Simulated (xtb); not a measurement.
# GFN0-xTB run of C3H7O (SMILES C[C](C)O)

What is the energy change on altering one bond length of C3H7O at GFN0-xTB? 

The results are computed with xtb 6.7.1.

7 further runs of the same task are left out: 7 set aside as unsound or not needed.

## 1. Starting point

C3H7O: 11 atoms, total charge 0, spin state doublet. SMILES: `C[C](C)O`. Geometry: relaxed at GFN2-xTB. This is one conformer, not always the lowest.

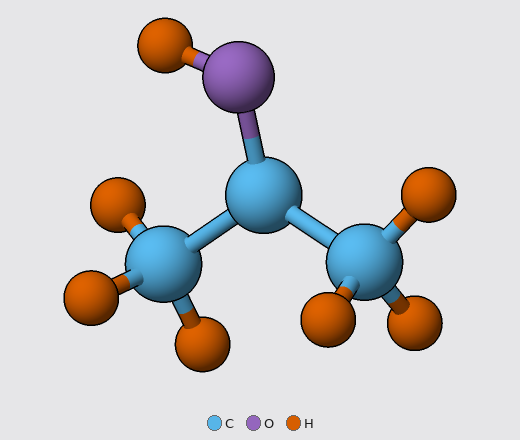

Viewed from a chosen angle; carbon blue, oxygen purple, hydrogen orange.

## 2. Energy and forces at GFN0-xTB

File geom.xyz:

```xyz
11

C     -0.51224     0.84084    -0.81454
C     -0.22272    -0.31952     0.07052
C      0.77637    -0.22198     1.16615
O     -0.41262    -1.59765    -0.42539
H     -1.47656     0.72393    -1.31263
H     -0.53570     1.75552    -0.22696
H      0.24963     0.96933    -1.59720
H      0.50621     0.57311     1.86026
H      1.78270    -0.00209     0.78736
H      0.81650    -1.16720     1.70045
H     -0.97157    -1.55428    -1.20802
```

Started as:

```console
$ xtb geom.xyz --grad --gfn 0 --uhf 1 | tee geom.out
```

Output:

```text
* xtb version 6.7.1
[...]
          :  # basis functions                  30          :
[...]
          :  # electrons                        25          :
[...]
 Zeroth order Hamiltonian       ...        0 min,  0.000 sec (  8.711%)
[...]
         ::                     SUMMARY                     ::
         :::::::::::::::::::::::::::::::::::::::::::::::::::::
         :: total energy             -13.437870727822 Eh    ::
         :: gradient norm              0.036538730727 Eh/a0 ::
         :: HOMO-LUMO gap              4.039784235087 eV    ::
         ::.................................................::
         :: H0 energy                -13.556136615443 Eh    ::
         :: repulsion energy           0.171340471374 Eh    ::
         :: electrostat energy        -0.038022412716 Eh    ::
         :: -> Gsolv                   0.000000000000 Eh    ::
         ::    -> Gsasa                0.000000000000 Eh    ::
         ::    -> Gshift               0.000000000000 Eh    ::
         :: dispersion energy         -0.002176284170 Eh    ::
         :: short-range corr.         -0.012875886867 Eh    ::
         :: add. restraining           0.000000000000 Eh    ::
         :: total charge               0.000000000000 e     ::
         :::::::::::::::::::::::::::::::::::::::::::::::::::::
[...]
        13        1.0000           -0.3160889              -8.6012 (HOMO)
        14                         -0.1676295              -4.5614 (LUMO)
[...]
     #   Z          covCN         q      C6AA      α(0)
     1   6 C        3.751    -0.413    33.132     8.307
     2   6 C        2.807     0.263    23.843     7.974
     3   6 C        3.752    -0.360    31.574     8.109
     4   8 O        1.658    -0.550    23.816     6.602
     5   1 H        0.924     0.124     1.578     1.965
     6   1 H        0.925     0.126     1.567     1.958
     7   1 H        0.923     0.133     1.515     1.925
     8   1 H        0.925     0.111     1.689     2.033
     9   1 H        0.924     0.125     1.574     1.962
    10   1 H        0.925     0.155     1.360     1.824
    11   1 H        0.805     0.287     0.760     1.369
[...]
          | TOTAL ENERGY              -13.437870727822 Eh   |
          | GRADIENT NORM               0.036538730727 Eh/α |
          | HOMO-LUMO GAP               4.039784235087 eV   |
           -------------------------------------------------
[...]
```

Standard error:

```text
normal termination of xtb
```

It took 0.056 s on 1 thread of Intel Xeon Platinum 8175M at 2.50GHz (Skylake/Cascade Lake), shared host.

## 3. The distorted shape

File .CHRG:

```
0
```

File .UHF:

```
1
```

File in.coord:

```
$coord angs
    -0.2327470     0.8191540    -0.4232000  C
     0.0567730    -0.3412060     0.4618600  C
     1.0558630    -0.2436660     1.5574900  C
    -0.1331270    -1.6193360    -0.0340500  O
    -1.1970670     0.7022440    -0.9212900  H
    -0.2562070     1.7338340     0.1643800  H
     0.5291230     0.9476440    -1.2058600  H
     0.7857030     0.5514240     2.2516000  H
     2.0621930    -0.0237760     1.1787000  H
     1.0959930    -1.1888860     2.0917900  H
    -0.9715700    -1.5542800    -1.2080200  H
$end
```

Started as:

```console
$ xtb in.coord --grad --json --gfn 0 > xtb.out 2> xtb.err
```

Output:

```text
* xtb version 6.7.1
[...]
          :  # basis functions                  30          :
[...]
          :  # electrons                        25          :
[...]
 Zeroth order Hamiltonian       ...        0 min,  0.000 sec (  9.299%)
[...]
         ::                     SUMMARY                     ::
         :::::::::::::::::::::::::::::::::::::::::::::::::::::
         :: total energy             -13.389627017522 Eh    ::
         :: gradient norm              0.127484919765 Eh/a0 ::
         :: HOMO-LUMO gap              0.576296658016 eV    ::
         ::.................................................::
         :: H0 energy                -13.480045436107 Eh    ::
         :: repulsion energy           0.153918176805 Eh    ::
         :: electrostat energy        -0.051639062083 Eh    ::
         :: -> Gsolv                   0.000000000000 Eh    ::
         ::    -> Gsasa                0.000000000000 Eh    ::
         ::    -> Gshift               0.000000000000 Eh    ::
         :: dispersion energy         -0.002305128332 Eh    ::
         :: short-range corr.         -0.009555567805 Eh    ::
         :: add. restraining           0.000000000000 Eh    ::
         :: total charge              -0.000000000000 e     ::
         :::::::::::::::::::::::::::::::::::::::::::::::::::::
[...]
        13        1.0000           -0.3171281              -8.6295 (HOMO)
        14        0.0000           -0.2959496              -8.0532 (LUMO)
[...]
     #   Z          covCN         q      C6AA      α(0)
     1   6 C        3.751    -0.434    33.753     8.385
     2   6 C        2.807     0.387    21.613     7.592
     3   6 C        3.752    -0.405    32.892     8.277
     4   8 O        0.908    -0.583    25.607     6.791
     5   1 H        0.924     0.142     1.449     1.883
     6   1 H        0.925     0.128     1.547     1.945
     7   1 H        0.923     0.145     1.425     1.867
     8   1 H        0.925     0.121     1.607     1.983
     9   1 H        0.924     0.139     1.466     1.894
    10   1 H        0.925     0.175     1.232     1.736
    11   1 H        0.056     0.184     2.940     3.135
[...]
          | TOTAL ENERGY              -13.389627017522 Eh   |
          | GRADIENT NORM               0.127484919765 Eh/α |
          | HOMO-LUMO GAP               0.576296658016 eV   |
           -------------------------------------------------
[...]
```

Standard error:

```text
normal termination of xtb
```

Run time: 0.064 s. Hardware: 1 thread of Intel Xeon Platinum 8175M at 2.50GHz (Skylake/Cascade Lake), shared host.

## 4. What came out

At GFN0-xTB:

```
                                                          quantity         value
                                         first shape: total energy  -13.43787 Eh
                                        first shape: dipole moment        1.55 D
                          first shape: HOMO energy (partly filled)      -8.60 eV
                                          first shape: LUMO energy      -4.56 eV
                                    first shape: dispersion energy  -5.71 kJ/mol
                             first shape: largest force on an atom    1.422 eV/Å
                       first shape: mean polarisability (D4 model)    44.0 bohr³
                                     distorted shape: total energy  -13.38963 Eh
                                    distorted shape: dipole moment        0.72 D
                      distorted shape: HOMO energy (partly filled)      -8.63 eV
                                      distorted shape: LUMO energy      -8.05 eV
                                distorted shape: dispersion energy  -6.05 kJ/mol
                         distorted shape: largest force on an atom    4.134 eV/Å
                   distorted shape: mean polarisability (D4 model)    45.5 bohr³
energy change with the O4–H11 bond stretched from 0.963 to 1.444 Å      1.313 eV
```

What this shows: With the O4–H11 bond stretched from 0.963 to 1.444 Å the energy rises by 1.31 eV (30 kcal/mol). The first shape isn't relaxed at this level, so the change isn't measured from a minimum. The largest force (first shape) is 1.42 eV/Å: the shape isn't a stationary point for this species at this level.
